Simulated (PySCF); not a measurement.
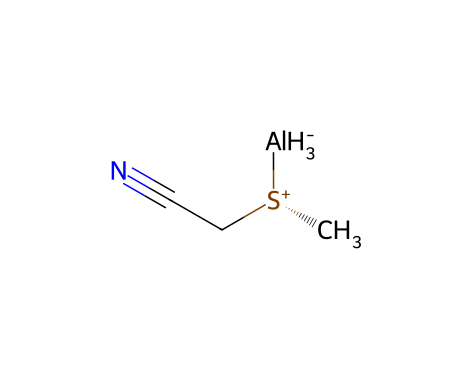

Figure made from data computed with PySCF.

A structural formula.

> Transcribe the drawing into SMILES.

C[S@@+]([AlH3-])CC#N

> Give the formula, hydrogens included.

C3H8AlNS.

> An optimisation with PBE0-D3(BJ)/def2-SVP gave a structure of which point group?

C1.

The PBE0-D3(BJ)/def2-SVP geometry optimisation behind this (14 atoms in its input) took 95 s on one thread (processor not recorded).
